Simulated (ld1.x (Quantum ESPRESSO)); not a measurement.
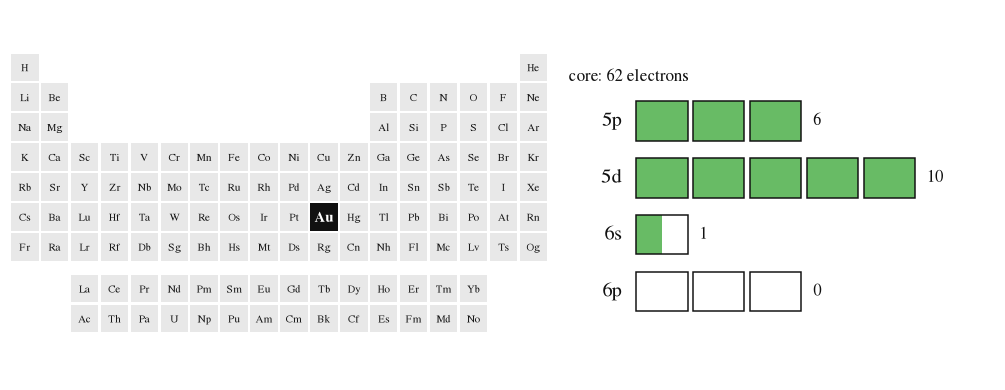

Left, the place of gold in the periodic table; right, the valence shells of the reference configuration: a box for each of the 2l + 1 orbitals, shaded by the share of the shell that is filled, with the electron count at the right.

# Run report: Au, pseudopotential generation (part 1 of 2)

System: gold (Au, Z = 79), core [Kr] 4d10 4f14 5s2, reference valence 5p6 5d10 6s1 6p0, valence charge 17.
Method: ultrasoft potential, LDA (PZ), fully relativistic, made with ld1.x (Quantum ESPRESSO) 7.5.

Output:
```
     Program LD1 v.7.5
 state nlj           5           2   1.5000000000000000       not converged
 state nlj           5           2   2.5000000000000000       not converged
 state nlj           5           1  0.50000000000000000       not converged
 state nlj           5           1   1.5000000000000000       not converged
 state nlj           4           3   2.5000000000000000       not converged
 state nlj           4           3   3.5000000000000000       not converged
 state nlj           5           2   1.5000000000000000       not converged
 state nlj           5           2   2.5000000000000000       not converged
 state nlj           6           0  0.50000000000000000       not converged
 state nlj           6           1  0.50000000000000000       not converged
 state nlj           6           1   1.5000000000000000       not converged
 classical turning point too close to mesh           6           1           1
 classical turning point too close to mesh           6           1          -2
     --------------------------- All-electron run ----------------------------

     Au
     dirac relativistic calculation

     atomic number is 79.00
     dft =PZ   lsd =0 sic =0 latt =0  beta=0.20 tr2=1.0E-14
     Exchange-correlation= PZ
                           (   1   1   0   0   0   0   0)
     mesh =1279 r(mesh) = 100.03820 a.u. xmin = -7.00 dx = 0.01250
     1 Ry =  13.60569312 eV, c = 137.03599908

     n l j   nl                  e(Ry)          e(Ha)          e(eV)
     Spin orbit split results
     1 0 0.5 1S 1( 2.00)     -5923.3921     -2961.6960    -80591.8551
     2 0 0.5 2S 1( 2.00)     -1044.3807      -522.1903    -14209.5229
     2 1 0.5 2P 1( 2.00)     -1001.6812      -500.8406    -13628.5674
     2 1 1.5 2P 1( 4.00)      -866.8888      -433.4444    -11794.6232
     3 0 0.5 3S 1( 2.00)      -246.4505      -123.2253     -3353.1302
     3 1 0.5 3P 1( 2.00)      -227.2349      -113.6174     -3091.6880
     3 1 1.5 3P 1( 4.00)      -197.4966       -98.7483     -2687.0778
     4 0 0.5 4S 1( 2.00)       -53.4415       -26.7207      -727.1080
     4 1 0.5 4P 1( 2.00)       -45.2524       -22.6262      -615.6899
     4 1 1.5 4P 1( 4.00)       -38.1023       -19.0511      -518.4077
     3 2 1.5 3D 1( 4.00)      -165.5274       -82.7637     -2252.1144
     3 2 2.5 3D 1( 6.00)      -159.1318       -79.5659     -2165.0982
     5 0 0.5 5S 1( 2.00)        -7.9758        -3.9879      -108.5157
     5 1 0.5 5P 1( 2.00)        -5.3104        -2.6552       -72.2510
     5 1 1.5 5P 1( 4.00)        -4.0845        -2.0422       -55.5720
     4 2 1.5 4D 1( 4.00)       -24.6891       -12.3446      -335.9129
     4 2 2.5 4D 1( 6.00)       -23.3577       -11.6789      -317.7980
     4 3 2.5 4F 1( 6.00)        -6.1362        -3.0681       -83.4877
     4 3 3.5 4F 1( 8.00)        -5.8558        -2.9279       -79.6722
     5 2 1.5 5D 1( 4.00)        -0.5942        -0.2971        -8.0847
     5 2 2.5 5D 1( 6.00)        -0.4812        -0.2406        -6.5471
     6 0 0.5 6S 1( 1.00)        -0.4488        -0.2244        -6.1064
     6 1 0.5 6P 1( 0.00)        -0.0977        -0.0489        -1.3297
     6 1 1.5 6P 1( 0.00)        -0.0559        -0.0279        -0.7605
     Averaged results
     1 0     1S 1( 2.00)     -5923.3921     -2961.6960    -80591.8551
     2 0     2S 1( 2.00)     -1044.3807      -522.1903    -14209.5229
     2 1     2P 1( 6.00)      -911.8196      -455.9098    -12405.9379
     3 0     3S 1( 2.00)      -246.4505      -123.2253     -3353.1302
     3 1     3P 1( 6.00)      -207.4093      -103.7047     -2821.9479
     4 0     4S 1( 2.00)       -53.4415       -26.7207      -727.1080
     4 1     4P 1( 6.00)       -40.4856       -20.2428      -550.8351
     3 2     3D 1(10.00)      -161.6900       -80.8450     -2199.9047
     5 0     5S 1( 2.00)        -7.9758        -3.9879      -108.5157
     5 1     5P 1( 6.00)        -4.4931        -2.2465       -61.1317
     4 2     4D 1(10.00)       -23.8903       -11.9451      -325.0440
     4 3     4F 1(14.00)        -5.9760        -2.9880       -81.3074
     5 2     5D 1(10.00)        -0.5264        -0.2632        -7.1622
     6 0     6S 1( 1.00)        -0.4488        -0.2244        -6.1064
     6 1     6P 1( 0.00)        -0.0698        -0.0349        -0.9503

     final scf error:  3.6E-15 reached in  36 iterations

     Etot =  -38075.090438 Ry,  -19037.545219 Ha, -518037.996136 eV

     Ekin =   43748.329882 Ry,   21874.164941 Ha,  595226.351013 eV
     Encl =  -95939.619006 Ry,  -47969.809503 Ha,-1305325.014533 eV
     Eh   =   14825.896804 Ry,    7412.948402 Ha,  201716.602185 eV
     Exc  =    -709.698118 Ry,    -354.849059 Ha,   -9655.934801 eV

     normalization and overlap integrals

     s(1S/1S) =  1.000000  <r> =   0.0169  <r2> =    0.0004  r(max) =   0.0104
     s(2S/2S) =  1.000000  <r> =   0.0705  <r2> =    0.0059  r(max) =   0.0604
     s(2P/2P) =  1.000000  <r> =   0.0580  <r2> =    0.0042  r(max) =   0.0447
     s(2P/2P) =  1.000000  <r> =   0.0665  <r2> =    0.0054  r(max) =   0.0520
     s(3S/3S) =  1.000000  <r> =   0.1834  <r2> =    0.0386  r(max) =   0.1704
     s(3P/3P) =  1.000000  <r> =   0.1737  <r2> =    0.0352  r(max) =   0.1581
     s(3P/3P) =  1.000000  <r> =   0.1894  <r2> =    0.0416  r(max) =   0.1726
     s(4S/4S) =  1.000000  <r> =   0.4071  <r2> =    0.1873  r(max) =   0.3841
     s(4P/4P) =  1.000000  <r> =   0.4095  <r2> =    0.1911  r(max) =   0.3793
     s(4P/4P) =  1.000000  <r> =   0.4438  <r2> =    0.2240  r(max) =   0.4140
     s(3D/3D) =  1.000000  <r> =   0.1649  <r2> =    0.0319  r(max) =   0.1361
     s(3D/3D) =  1.000000  <r> =   0.1697  <r2> =    0.0337  r(max) =   0.1395
     s(5S/5S) =  1.000000  <r> =   0.9267  <r2> =    0.9644  r(max) =   0.8441
     s(5P/5P) =  1.000000  <r> =   1.0023  <r2> =    1.1370  r(max) =   0.8986
     s(5P/5P) =  1.000000  <r> =   1.1031  <r2> =    1.3796  r(max) =   0.9807
     s(4D/4D) =  1.000000  <r> =   0.4521  <r2> =    0.2365  r(max) =   0.4038
     s(4D/4D) =  1.000000  <r> =   0.4634  <r2> =    0.2483  r(max) =   0.4140
     s(4F/4F) =  1.000000  <r> =   0.4953  <r2> =    0.2975  r(max) =   0.3746
     s(4F/4F) =  1.000000  <r> =   0.5023  <r2> =    0.3061  r(max) =   0.3793
     s(5D/5D) =  1.000000  <r> =   1.5724  <r2> =    2.9860  r(max) =   1.1979
     s(5D/5D) =  1.000000  <r> =   1.6593  <r2> =    3.3537  r(max) =   1.2282
     s(6S/6S) =  1.000000  <r> =   2.8369  <r2> =    9.2717  r(max) =   2.3234
     s(6P/6P) =  1.000000  <r> =   4.2036  <r2> =   21.2524  r(max) =   3.1363
     s(6P/6P) =  1.000000  <r> =   4.9977  <r2> =   30.3955  r(max) =   3.6897

     ------------------------ End of All-electron run ------------------------

     --------------------- Generating US pseudopotential ---------------------

      Generating local potential from pseudized AE potential:
      Matching radius rcloc =   1.4500

      Local pseudo, rcloc= 1.463 Estimated cut-off energy=    11.92 Ry

     Fully relativistic calculation: |psi|^2

     Wfc 6S LC norm =  0.99993996 SC norm =  0.00005747 missing  0.00000257

     Wfc 5P LC norm =  0.99949515 SC norm =  0.00050485 missing  0.00000001

     Wfc 5P LC norm =  0.99957637 SC norm =  0.00042359 missing  0.00000004

     Wfc 6P LC norm =  0.99997491 SC norm =  0.00002484 missing  0.00000024

     Wfc 6P LC norm =  0.99998284 SC norm =  0.00001411 missing  0.00000304

     Wfc 5D LC norm =  0.99978055 SC norm =  0.00021942 missing  0.00000004

     Wfc 5D LC norm =  0.99980057 SC norm =  0.00019752 missing  0.00000191

      Wfc   6S  rcut= 1.500  Using Troullier-Martins method
      Wfc-us  6S rcutus= 2.025  Estimated cut-off energy=    10.25 Ry

      Wfc   6S  rcut= 1.500  Using Troullier-Martins method
      Wfc-us  6S rcutus= 2.025  Estimated cut-off energy=    16.39 Ry

      Wfc   5P  rcut= 1.392  Using Troullier-Martins method
      Wfc-us  5P rcutus= 1.617  Estimated cut-off energy=    33.07 Ry

      Wfc   5P  rcut= 1.392  Using Troullier-Martins method
      Wfc-us  5P rcutus= 1.617  Estimated cut-off energy=    32.39 Ry

      Wfc   6P  rcut= 1.392  Using Troullier-Martins method
      Wfc-us  6P rcutus= 1.617  Estimated cut-off energy=    61.00 Ry

      Wfc   6P  rcut= 1.392  Using Troullier-Martins method
      Wfc-us  6P rcutus= 1.617  Estimated cut-off energy=    57.91 Ry

      Wfc   5D  rcut= 1.700  Using Troullier-Martins method
      Wfc-us  5D rcutus= 2.412  Estimated cut-off energy=    20.44 Ry

      Wfc   5D  rcut= 1.700  Using Troullier-Martins method
      Wfc-us  5D rcutus= 2.412  Estimated cut-off energy=    20.31 Ry

      Wfc   5D  rcut= 1.700  Using Troullier-Martins method
      Wfc-us  5D rcutus= 2.412  Estimated cut-off energy=    18.82 Ry

      Wfc   5D  rcut= 1.700  Using Troullier-Martins method
      Wfc-us  5D rcutus= 2.412  Estimated cut-off energy=    18.57 Ry

     ------------------- End of pseudopotential generation -------------------

 state nlj           5           2   1.5000000000000000       not converged
 state nlj           5           2   2.5000000000000000       not converged
 state nlj           5           1  0.50000000000000000       not converged
 state nlj           5           1   1.5000000000000000       not converged
 state nlj           4           3   2.5000000000000000       not converged
 state nlj           4           3   3.5000000000000000       not converged
 state nlj           5           2   1.5000000000000000       not converged
 state nlj           5           2   2.5000000000000000       not converged
 state nlj           6           0  0.50000000000000000       not converged
 state nlj           6           1  0.50000000000000000       not converged
 state nlj           6           1   1.5000000000000000       not converged
 classical turning point too close to mesh           6           1           1
 classical turning point too close to mesh           6           1          -2
     --------------------------- All-electron run ----------------------------

     Au
     dirac relativistic calculation

     atomic number is 79.00
     dft =PZ   lsd =0 sic =0 latt =0  beta=0.20 tr2=1.0E-14
     Exchange-correlation= PZ
                           (   1   1   0   0   0   0   0)
     mesh =1279 r(mesh) = 100.03820 a.u. xmin = -7.00 dx = 0.01250
     1 Ry =  13.60569312 eV, c = 137.03599908

     n l j   nl                  e(Ry)          e(Ha)          e(eV)
     Spin orbit split results
     1 0 0.5 1S 1( 2.00)     -5923.3921     -2961.6960    -80591.8551
     2 0 0.5 2S 1( 2.00)     -1044.3807      -522.1903    -14209.5229
     2 1 0.5 2P 1( 2.00)     -1001.6812      -500.8406    -13628.5674
     2 1 1.5 2P 1( 4.00)      -866.8888      -433.4444    -11794.6232
     3 0 0.5 3S 1( 2.00)      -246.4505      -123.2253     -3353.1302
     3 1 0.5 3P 1( 2.00)      -227.2349      -113.6174     -3091.6880
     3 1 1.5 3P 1( 4.00)      -197.4966       -98.7483     -2687.0778
     4 0 0.5 4S 1( 2.00)       -53.4415       -26.7207      -727.1080
     4 1 0.5 4P 1( 2.00)       -45.2524       -22.6262      -615.6899
     4 1 1.5 4P 1( 4.00)       -38.1023       -19.0511      -518.4077
     3 2 1.5 3D 1( 4.00)      -165.5274       -82.7637     -2252.1144
     3 2 2.5 3D 1( 6.00)      -159.1318       -79.5659     -2165.0982
     5 0 0.5 5S 1( 2.00)        -7.9758        -3.9879      -108.5157
     5 1 0.5 5P 1( 2.00)        -5.3104        -2.6552       -72.2510
     5 1 1.5 5P 1( 4.00)        -4.0845        -2.0422       -55.5720
     4 2 1.5 4D 1( 4.00)       -24.6891       -12.3446      -335.9129
     4 2 2.5 4D 1( 6.00)       -23.3577       -11.6789      -317.7980
     4 3 2.5 4F 1( 6.00)        -6.1362        -3.0681       -83.4877
     4 3 3.5 4F 1( 8.00)        -5.8558        -2.9279       -79.6722
     5 2 1.5 5D 1( 4.00)        -0.5942        -0.2971        -8.0847
     5 2 2.5 5D 1( 6.00)        -0.4812        -0.2406        -6.5471
     6 0 0.5 6S 1( 1.00)        -0.4488        -0.2244        -6.1064
     6 1 0.5 6P 1( 0.00)        -0.0977        -0.0489        -1.3297
     6 1 1.5 6P 1( 0.00)        -0.0559        -0.0279        -0.7605
     Averaged results
     1 0     1S 1( 2.00)     -5923.3921     -2961.6960    -80591.8551
     2 0     2S 1( 2.00)     -1044.3807      -522.1903    -14209.5229
     2 1     2P 1( 6.00)      -911.8196      -455.9098    -12405.9379
     3 0     3S 1( 2.00)      -246.4505      -123.2253     -3353.1302
     3 1     3P 1( 6.00)      -207.4093      -103.7047     -2821.9479
     4 0     4S 1( 2.00)       -53.4415       -26.7207      -727.1080
     4 1     4P 1( 6.00)       -40.4856       -20.2428      -550.8351
     3 2     3D 1(10.00)      -161.6900       -80.8450     -2199.9047
     5 0     5S 1( 2.00)        -7.9758        -3.9879      -108.5157
     5 1     5P 1( 6.00)        -4.4931        -2.2465       -61.1317
     4 2     4D 1(10.00)       -23.8903       -11.9451      -325.0440
     4 3     4F 1(14.00)        -5.9760        -2.9880       -81.3074
     5 2     5D 1(10.00)        -0.5264        -0.2632        -7.1622
     6 0     6S 1( 1.00)        -0.4488        -0.2244        -6.1064
     6 1     6P 1( 0.00)        -0.0698        -0.0349        -0.9503

     final scf error:  3.6E-15 reached in  36 iterations

     Etot =  -38075.090438 Ry,  -19037.545219 Ha, -518037.996136 eV

     Ekin =   43748.329882 Ry,   21874.164941 Ha,  595226.351013 eV
     Encl =  -95939.619006 Ry,  -47969.809503 Ha,-1305325.014533 eV
     Eh   =   14825.896804 Ry,    7412.948402 Ha,  201716.602185 eV
     Exc  =    -709.698118 Ry,    -354.849059 Ha,   -9655.934801 eV

     normalization and overlap integrals

     s(1S/1S) =  1.000000  <r> =   0.0169  <r2> =    0.0004  r(max) =   0.0104
     s(2S/2S) =  1.000000  <r> =   0.0705  <r2> =    0.0059  r(max) =   0.0604
     s(2P/2P) =  1.000000  <r> =   0.0580  <r2> =    0.0042  r(max) =   0.0447
     s(2P/2P) =  1.000000  <r> =   0.0665  <r2> =    0.0054  r(max) =   0.0520
     s(3S/3S) =  1.000000  <r> =   0.1834  <r2> =    0.0386  r(max) =   0.1704
     s(3P/3P) =  1.000000  <r> =   0.1737  <r2> =    0.0352  r(max) =   0.1581
     s(3P/3P) =  1.000000  <r> =   0.1894  <r2> =    0.0416  r(max) =   0.1726
     s(4S/4S) =  1.000000  <r> =   0.4071  <r2> =    0.1873  r(max) =   0.3841
     s(4P/4P) =  1.000000  <r> =   0.4095  <r2> =    0.1911  r(max) =   0.3793
     s(4P/4P) =  1.000000  <r> =   0.4438  <r2> =    0.2240  r(max) =   0.4140
     s(3D/3D) =  1.000000  <r> =   0.1649  <r2> =    0.0319  r(max) =   0.1361
     s(3D/3D) =  1.000000  <r> =   0.1697  <r2> =    0.0337  r(max) =   0.1395
     s(5S/5S) =  1.000000  <r> =   0.9267  <r2> =    0.9644  r(max) =   0.8441
     s(5P/5P) =  1.000000  <r> =   1.0023  <r2> =    1.1370  r(max) =   0.8986
     s(5P/5P) =  1.000000  <r> =   1.1031  <r2> =    1.3796  r(max) =   0.9807
     s(4D/4D) =  1.000000  <r> =   0.4521  <r2> =    0.2365  r(max) =   0.4038
     s(4D/4D) =  1.000000  <r> =   0.4634  <r2> =    0.2483  r(max) =   0.4140
     s(4F/4F) =  1.000000  <r> =   0.4953  <r2> =    0.2975  r(max) =   0.3746
     s(4F/4F) =  1.000000  <r> =   0.5023  <r2> =    0.3061  r(max) =   0.3793
     s(5D/5D) =  1.000000  <r> =   1.5724  <r2> =    2.9860  r(max) =   1.1979
     s(5D/5D) =  1.000000  <r> =   1.6593  <r2> =    3.3537  r(max) =   1.2282
     s(6S/6S) =  1.000000  <r> =   2.8369  <r2> =    9.2717  r(max) =   2.3234
     s(6P/6P) =  1.000000  <r> =   4.2036  <r2> =   21.2524  r(max) =   3.1363
     s(6P/6P) =  1.000000  <r> =   4.9977  <r2> =   30.3955  r(max) =   3.6897

     ------------------------ End of All-electron run ------------------------

     Computing logarithmic derivative in   2.64937

       Warning: n=3, l=1 expected 1 nodes, found 0
       Setting wfc to zero for this iteration
       (This warning will only be printed once per wavefunction)

       Zero norm: self consistency problem; state:  6 (l=  1, j=0.5)
     Computing logarithmic derivative in   2.64937
     Computing the partial wave expansion
     R is outside the sphere for l=    0 j= 0.50
     R is outside the sphere for l=    0 j= 0.50
     R is outside the sphere for l=    1 j= 0.50
     R is outside the sphere for l=    1 j= 0.50
     R is outside the sphere for l=    1 j= 1.50
     R is outside the sphere for l=    1 j= 1.50
     R is outside the sphere for l=    2 j= 1.50
     R is outside the sphere for l=    2 j= 1.50
     R is outside the sphere for l=    2 j= 2.50
     R is outside the sphere for l=    2 j= 2.50

     ---------------------- Testing the pseudopotential ----------------------

     Au
     dirac relativistic calculation

     atomic number is 79.00   valence charge is 17.00
     dft =PZ   lsd =0 sic =0 latt =0  beta=0.20 tr2=1.0E-14
     mesh =1279 r(mesh) = 100.03820 xmin = -7.00 dx = 0.01250

     n l  j  nl             e AE (Ry)       e PS (Ry)    De AE-PS (Ry)
     2 1 0.5 5P   1( 2.00)       -5.31035       -5.31035       -0.00000
     2 1 1.5 5P   1( 4.00)       -4.08447       -4.08447       -0.00000
     3 2 1.5 5D   1( 4.00)       -0.59421       -0.59421       -0.00000
     3 2 2.5 5D   1( 6.00)       -0.48120       -0.48121        0.00000
     1 0 0.5 6S   1( 1.00)       -0.44881       -0.44882        0.00000
     3 1 0.5 6P   1( 0.00)       -0.09773       -0.09773        0.00000
     3 1 1.5 6P   1( 0.00)       -0.05590       -0.02730       -0.02860  !

     eps = 6.8E-15  iter =  4

     Etot =  -38075.090438 Ry,  -19037.545219 Ha, -518037.996136 eV
     Etotps =  -204.467093 Ry,    -102.233547 Ha,   -2781.916524 eV

     Ekin =      51.785224 Ry,      25.892612 Ha,     704.573862 eV
     Encl =    -452.560988 Ry,    -226.280494 Ha,   -6157.405920 eV
     Ehrt =     178.253872 Ry,      89.126936 Ha,    2425.267483 eV
     Ecxc =     -20.696136 Ry,     -10.348068 Ha,    -281.585279 eV
     Epseu=      38.750935 Ry,      19.375468 Ha,     527.233331 eV

     ---------------------- End of pseudopotential test ----------------------
```

Output of the test run (extracts):
```
     ---------------------- Testing the pseudopotential ----------------------

     Au
     dirac relativistic calculation

     atomic number is 79.00   valence charge is 17.00
     dft =PZ   lsd =0 sic =0 latt =0  beta=0.20 tr2=1.0E-14
     mesh =1279 r(mesh) = 100.03820 xmin = -7.00 dx = 0.01250

     n l  j  nl             e AE (Ry)       e PS (Ry)    De AE-PS (Ry)
     2 1 0.5 5P   1( 2.00)       -5.31035       -5.31035       -0.00000
     2 1 1.5 5P   1( 4.00)       -4.08447       -4.08447       -0.00000
     3 2 1.5 5D   1( 4.00)       -0.59421       -0.59421       -0.00000
     3 2 2.5 5D   1( 6.00)       -0.48120       -0.48121        0.00000
     1 0 0.5 6S   1( 1.00)       -0.44881       -0.44882        0.00000
     3 1 0.5 6P   1( 0.00)       -0.09773       -0.09773        0.00000
     3 1 1.5 6P   1( 0.00)       -0.05590       -0.02730       -0.02860  !

     eps = 6.8E-15  iter =  4

     Etot =  -38075.090439 Ry,  -19037.545219 Ha, -518037.996138 eV
     Etotps =  -204.467093 Ry,    -102.233547 Ha,   -2781.916524 eV

     Ekin =      51.785224 Ry,      25.892612 Ha,     704.573862 eV
     Encl =    -452.560988 Ry,    -226.280494 Ha,   -6157.405920 eV
     Ehrt =     178.253872 Ry,      89.126936 Ha,    2425.267483 eV
     Ecxc =     -20.696136 Ry,     -10.348068 Ha,    -281.585279 eV
     Epseu=      38.750935 Ry,      19.375468 Ha,     527.233331 eV

     ---------------------- End of pseudopotential test ----------------------

     ---------------------- Testing the pseudopotential ----------------------

     Au
     dirac relativistic calculation

     atomic number is 79.00   valence charge is 17.00
     dft =PZ   lsd =0 sic =0 latt =0  beta=0.20 tr2=1.0E-14
     mesh =1279 r(mesh) = 100.03820 xmin = -7.00 dx = 0.01250

     n l  j  nl             e AE (Ry)       e PS (Ry)    De AE-PS (Ry)
     2 1 0.5 5P   1( 2.00)       -5.94075       -5.94990        0.00915  !
     2 1 1.5 5P   1( 4.00)       -4.71689       -4.72425        0.00736  !
     3 2 1.5 5D   1( 4.00)       -1.21992       -1.22367        0.00375
     3 2 2.5 5D   1( 6.00)       -1.10383       -1.10715        0.00332
     1 0 0.5 6S   1( 0.00)       -1.00044       -0.99889       -0.00155
     3 1 0.5 6P   1( 0.00)       -0.56680       -0.56680        0.00000
     3 1 1.5 6P   1( 0.00)       -0.48627       -0.40545       -0.08082  !

     eps = 2.5E-15  iter = 30

     Etot =  -38074.370861 Ry,  -19037.185430 Ha, -518028.205782 eV
     Etotps =  -203.748042 Ry,    -101.874021 Ha,   -2772.133332 eV
     dEtot_ae =       0.719578 Ry
     dEtot_ps =       0.719051 Ry,   Delta E=       0.000526 Ry

     Ekin =      52.201532 Ry,      26.100766 Ha,     710.238028 eV
     Encl =    -441.569885 Ry,    -220.784942 Ha,   -6007.864344 eV
     Ehrt =     167.745699 Ry,      83.872849 Ha,    2282.296498 eV
     Ecxc =     -20.274733 Ry,     -10.137366 Ha,    -275.851789 eV
     Epseu=      38.149345 Ry,      19.074672 Ha,     519.048275 eV

     ---------------------- End of pseudopotential test ----------------------
```

(Continued in part 2.) Outcome of the run: generated, but the overlap operator is not positive, so unusable; the Bessel test doesn't meet the 5p3/2 level; ld1.x warns of wrong node counts.

The calculation behind this needed 3.8 s on one thread (processor not recorded).
